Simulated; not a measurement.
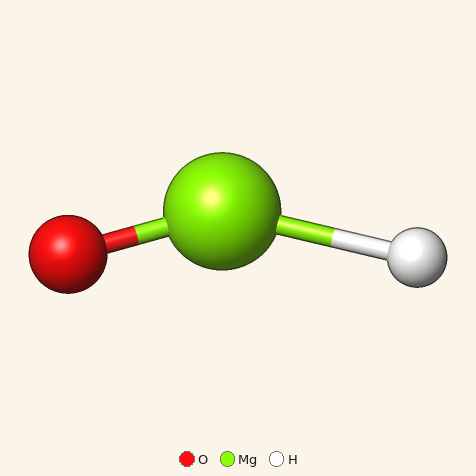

State: charge −1, singlet. Geometry: atoms displaced at random (about 0.1 Å) from a stationary point of GFN2-xTB. Method: RHF-CCSD(T), frozen core/def2-TZVPPD.

Predict the main results.

The species is HMgO⁻ (`[O-][MgH]`).
- T1 diagnostic: 0.028

The CCSD(T)/def2-TZVPPD run behind this (3 atoms in its input) took 7 s on 4 threads (processor not recorded). The program was a development build.
